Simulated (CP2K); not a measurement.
**C3H6 (cyclopropane) at B3LYP/6-31G(d) (spherical functions)**

Aim: the energy change on altering one bond length of C3H6 (cyclopropane) at B3LYP/6-31G* (spherical functions), from 2 runs. 

The calculation is run with CP2K 2026.2.

## (1) The structure to begin with

C3H6: 9 atoms, total charge 0, spin state singlet. SMILES: `C1CC1`. Geometry: relaxed at PBE0-D4/def2-TZVP.

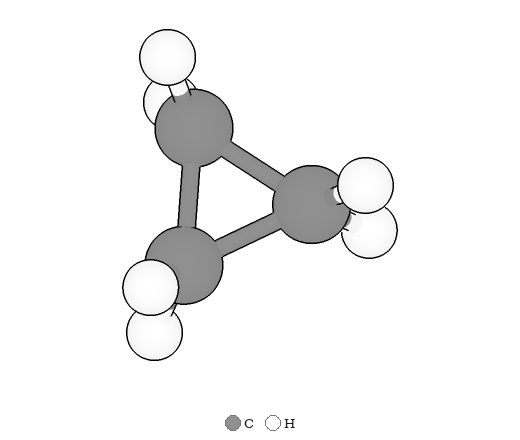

The structure, seen from a chosen angle (carbon grey, hydrogen white).

## (2) A single-point energy at B3LYP/6-31G(d) (spherical functions)

The input, molecule.inp:

```
&GLOBAL
   PROJECT molecule
   RUN_TYPE ENERGY
   PRINT_LEVEL MEDIUM
&END

&FORCE_EVAL
   METHOD QS
   &DFT
      BASIS_SET_FILE_NAME ./6_31gs.basis
      POTENTIAL_FILE_NAME POTENTIAL
      &QS
         METHOD GAPW
         EPS_DEFAULT 1.0E-10
      &END
      &MGRID
         CUTOFF 280
         REL_CUTOFF 50
         NGRIDS 4
      &END
      &POISSON
         PERIODIC NONE
         POISSON_SOLVER WAVELET
      &END
      &SCF
         SCF_GUESS ATOMIC
         EPS_SCF 1.0E-07
         MAX_SCF 100
         ADDED_MOS 5
         &DIAGONALIZATION
            ALGORITHM STANDARD
         &END
         &MIXING
            METHOD DIRECT_P_MIXING
            ALPHA 0.4
         &END
      &END
      &XC
         &XC_FUNCTIONAL
            &HYB_GGA_XC_B3LYP
            &END
         &END
         &HF
            FRACTION 0.2
            &SCREENING
               EPS_SCHWARZ 1.0E-10
            &END
            &MEMORY
               MAX_MEMORY 1050
            &END
         &END
      &END
      &PRINT
         &MOMENTS
            PERIODIC F
            REFERENCE COM
            MAX_MOMENT 1
         &END
         &MO ON
            ENERGIES T
            OCCUPATION_NUMBERS T
            NDIGITS 6
            &EACH
               QS_SCF 0
            &END
            ADD_LAST NUMERIC
         &END
         &LOWDIN ON
         &END
         &HIRSHFELD OFF
         &END
         &MO_MOLDEN ON
            NDIGITS 8
         &END
      &END
   &END
   &SUBSYS
      &CELL
         ABC 13 13 13
         PERIODIC NONE
      &END
      &COORD
         C     -0.517900     0.019300    -0.686000
         C      0.732100     0.469600     0.003900
         C     -0.184700    -0.504300     0.676400
         H     -1.333400     0.726200    -0.773800
         H     -0.419800    -0.654400    -1.528000
         H      0.766100     1.482700     0.384900
         H      1.679800     0.102000    -0.369100
         H      0.140000    -1.533900     0.760300
         H     -0.773700    -0.153400     1.514500
      &END
      &TOPOLOGY
         &CENTER_COORDINATES
         &END
      &END
      &KIND C
         BASIS_SET 6-31Gs
         POTENTIAL ALL
         LEBEDEV_GRID 194
         RADIAL_GRID 100
      &END
      &KIND H
         BASIS_SET 6-31Gs
         POTENTIAL ALL
         LEBEDEV_GRID 194
         RADIAL_GRID 100
      &END
   &END
&END
```

The run is started by

```sh
$ OMP_NUM_THREADS=1 cp2k.psmp -i molecule.inp -o molecule.out
```

Standard output (excerpt; [...] marks lines left out):

```text
CP2K| version string:                                       CP2K version 2026.2
[...]
 GLOBAL| Method name                                                        CP2K
[...]
 GLOBAL| Run type                                                         ENERGY
[...]
 DFT| Spin restricted Kohn-Sham (RKS) calculation                            RKS
 DFT| Multiplicity                                                             1
[...]
 DFT| Charge                                                                   0
[...]
 FUNCTIONAL| HYB_GGA_XC_B3LYP:
[...]
 QS| Method:                                                                GAPW
[...]
 QS| Density cutoff [a.u.]:                                                140.0
[...]
 QS| Relative density cutoff [a.u.]:                                        25.0
[...]
                             - Atoms:                                          9
[...]
                             - Spherical basis functions:                     54
[...]
 Number of electrons:                                                         24
[...]
     1 P_Mix/Diag. 0.40E+00    4.1     0.45462588      -118.5340683989 -1.19E+02
[...]
    12 DIIS/Diag.  0.17E-06    2.8     0.00000006      -117.8920130995 -1.56E-13
  *** SCF run converged in    12 steps ***
[...]
  Overlap energy of the core charge distribution:               0.00000670896607
  Self energy of the core charge distribution:                -95.80108361036999
  Core Hamiltonian energy:                                    -18.73316420098689
  Hartree energy:                                              38.77371726822654
  Exchange-correlation energy:                                 -6.46349421589448
  Hartree-Fock Exchange energy:                                -3.54424344807075
[...]
                     Mulliken Population Analysis
 #  Atom  Element  Kind  Atomic population                           Net charge
       1     C        1          6.297265                             -0.297265
       2     C        1          6.297266                             -0.297266
       3     C        1          6.297277                             -0.297277
       4     H        2          0.851360                              0.148640
       5     H        2          0.851361                              0.148639
       6     H        2          0.851383                              0.148617
       7     H        2          0.851353                              0.148647
       8     H        2          0.851375                              0.148625
       9     H        2          0.851360                              0.148640
 # Total charge                             24.000000                 -0.000000
[...]
  Dipole moment [Debye]
    X=  0.1504640E-04 Y= -0.2997444E-04 Z= -0.1452683E-04  Total=      0.0000365
 ENERGY| Total FORCE_EVAL ( QS ) energy [hartree]           -117.892013099480749
[...]
```

Run time: 36 s. Hardware: 1 thread of Arm Neoverse V1, shared host; peak memory 0.96 GiB.

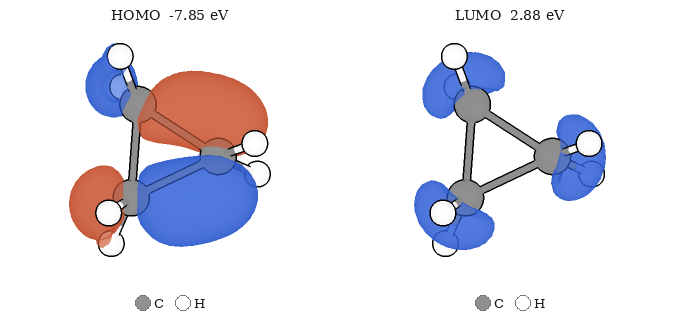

Frontier orbitals of this run, surfaces at ±0.2 Å^-3/2.

## (3) The distorted shape at the same level

The input, gas.inp:

```
&GLOBAL
   PROJECT gas
   RUN_TYPE ENERGY
   PRINT_LEVEL MEDIUM
&END GLOBAL
&FORCE_EVAL
   METHOD Quickstep
   &DFT
      BASIS_SET_FILE_NAME ./6_31gs.basis
      POTENTIAL_FILE_NAME POTENTIAL
      &QS
         METHOD GAPW
         EPS_DEFAULT 1.0E-10
      &END QS
      &MGRID
         CUTOFF 280
         REL_CUTOFF 50
         NGRIDS 4
      &END MGRID
      &POISSON
         PERIODIC NONE
         POISSON_SOLVER WAVELET
      &END POISSON
      &SCF
         SCF_GUESS ATOMIC
         EPS_SCF 1.0E-07
         MAX_SCF 80
         ADDED_MOS 5
         &DIAGONALIZATION
            ALGORITHM STANDARD
         &END DIAGONALIZATION
         &MIXING
            METHOD DIRECT_P_MIXING
            ALPHA 0.4
         &END MIXING
      &END SCF
      &XC
         &XC_FUNCTIONAL
            &HYB_GGA_XC_B3LYP
            &END HYB_GGA_XC_B3LYP
         &END XC_FUNCTIONAL
         &HF
            FRACTION 0.2
            &SCREENING
               EPS_SCHWARZ 1.0E-10
            &END SCREENING
            &MEMORY
               MAX_MEMORY 1050
            &END MEMORY
         &END HF
      &END XC
      &PRINT
         &MOMENTS
            PERIODIC F
            REFERENCE COM
            MAX_MOMENT 1
         &END MOMENTS
         &MO ON
            ENERGIES T
            OCCUPATION_NUMBERS T
            NDIGITS 6
            &EACH
               QS_SCF 0
            &END EACH
            ADD_LAST NUMERIC
         &END MO
         &LOWDIN ON
         &END LOWDIN
         &HIRSHFELD OFF
         &END HIRSHFELD
      &END PRINT
   &END DFT
   &SUBSYS
      &CELL
         ABC 13.3 13.3 13.3
         PERIODIC NONE
      &END CELL
      &COORD
         C     -0.547326     0.221384    -0.433433
         C      0.702674     0.671684     0.256467
         C     -0.214126    -0.302216     0.928967
         H     -1.362826     0.928284    -0.521233
         H     -0.419800    -0.654400    -1.528000
         H      0.736674     1.684784     0.637467
         H      1.650374     0.304084    -0.116533
         H      0.110574    -1.331816     1.012867
         H     -0.803126     0.048684     1.767067
      &END COORD
      &TOPOLOGY
         &CENTER_COORDINATES
         &END CENTER_COORDINATES
      &END TOPOLOGY
      &KIND C
         BASIS_SET 6-31Gs
         POTENTIAL ALL
         LEBEDEV_GRID 194
         RADIAL_GRID 100
      &END KIND
      &KIND H
         BASIS_SET 6-31Gs
         POTENTIAL ALL
         LEBEDEV_GRID 194
         RADIAL_GRID 100
      &END KIND
   &END SUBSYS
&END FORCE_EVAL
```

The run is started by

```sh
$ OMP_NUM_THREADS=1 cp2k.psmp gas.inp > gas.out
```

Standard output (excerpt; [...] marks lines left out):

```text
CP2K| version string:                                       CP2K version 2026.2
[...]
 GLOBAL| Method name                                                        CP2K
[...]
 GLOBAL| Run type                                                         ENERGY
[...]
 DFT| Spin restricted Kohn-Sham (RKS) calculation                            RKS
 DFT| Multiplicity                                                             1
[...]
 DFT| Charge                                                                   0
[...]
 FUNCTIONAL| HYB_GGA_XC_B3LYP:
[...]
 QS| Method:                                                                GAPW
[...]
 QS| Density cutoff [a.u.]:                                                140.0
[...]
 QS| Relative density cutoff [a.u.]:                                        25.0
[...]
                             - Atoms:                                          9
[...]
                             - Spherical basis functions:                     54
[...]
 Number of electrons:                                                         24
[...]
     1 P_Mix/Diag. 0.40E+00    4.0     0.45439947      -118.4134838780 -1.18E+02
[...]
    13 DIIS/Diag.  0.96E-07    2.7     0.00000006      -117.8548665522 -4.97E-13
  *** SCF run converged in    13 steps ***
[...]
  Overlap energy of the core charge distribution:               0.00000565248780
  Self energy of the core charge distribution:                -95.80108361036999
  Core Hamiltonian energy:                                    -18.96303953227163
  Hartree energy:                                              38.97320718248346
  Exchange-correlation energy:                                 -6.39360213794993
  Hartree-Fock Exchange energy:                                -3.52353897535796
[...]
  Dipole moment [Debye]
    X=  0.5698737E-01 Y=  0.1579896E+00 Z=  0.3065143E+00  Total=      0.3495129
 ENERGY| Total FORCE_EVAL ( QS ) energy [hartree]           -117.854866552236317
[...]
```

Run time: 38 s. Hardware: 1 thread of Arm Neoverse V1, shared host; peak memory 0.97 GiB.

## (4) What came out

Level: B3LYP/6-31G* (spherical functions).

```
                                                         quantity          value
                                        first shape: total energy  -117.89201 Eh
                                       first shape: dipole moment         0.00 D
                                         first shape: HOMO energy       -7.85 eV
                                         first shape: LUMO energy        2.88 eV
                                       first shape: HOMO–LUMO gap       10.73 eV
                                    distorted shape: total energy  -117.85487 Eh
                                   distorted shape: dipole moment         0.35 D
                                     distorted shape: HOMO energy       -7.84 eV
                                     distorted shape: LUMO energy        1.37 eV
                                   distorted shape: HOMO–LUMO gap        9.21 eV
energy change with the C1–H5 bond stretched from 1.083 to 1.408 Å       1.011 eV
```

In words: With the C1–H5 bond stretched from 1.083 to 1.408 Å the energy rises by 1.01 eV (98 kJ/mol). The first shape isn't relaxed at this level, so the change isn't measured from a minimum.
